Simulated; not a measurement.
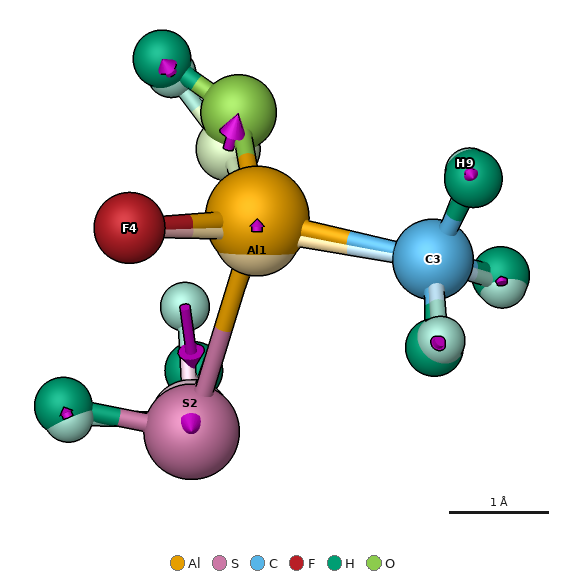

A relaxation of CH₆AlFOS (started from a transition state, displaced along its imaginary mode). The starting structure is drawn faded, the final one solid; purple arrows show the displacements, at their true length. The two geometries are superimposed by the best rigid fit.

A ball-and-stick model, seen at a tilt.

All numbers below come from RKS PBE0-D4/def2-TZVP. Set-up: force threshold 0.005 eV/Å; at most 200 steps.

Question: Atoms of which element are displaced furthest, and by how much?

Answer: Hydrogen: up to 0.81 Å, against 0.42 Å for oxygen.

Question: Describe the change and its energy.

Answer: An H atom moves most after the best rigid fit: 0.81 Å. Largest moves by element: H 0.81 Å, O 0.42 Å, S 0.33 Å, Al 0.14 Å, C 0.04 Å, F 0.02 Å. Among the contacts that change: H–S 1.223 → 1.344 Å, Al–S 2.544 → 2.590 Å, Al–O 1.726 → 1.712 Å, H–O 0.965 → 0.955 Å. Among the angles between lasting bonds that change: Al–S–H 60.2° → 91.8°, S–Al–O 78.9° → 97.4°, S–Al–F 101.1° → 92.9°. Among other motions, groups turn about Al–O by about 25°. Over 28 accepted moves (32 points after the start) the energy falls by 54.5 kJ/mol. The largest force component goes from 4.8 to 0.0035 eV/Å. The line search rejected the trial steps at points 15, 28, 29, 31 of the run, counted from 0.

Cost: the PBE0-D4/def2-TZVP run behind this (11 atoms in its input) took 35 s of wall time on 8 threads of Intel Xeon 6975P-C. The command was `dft run in.yaml --threads 8 --pin off --events-out ev --progress --plain --max-ram 19148MiB`. The host was shared with other jobs. The program was a development build.
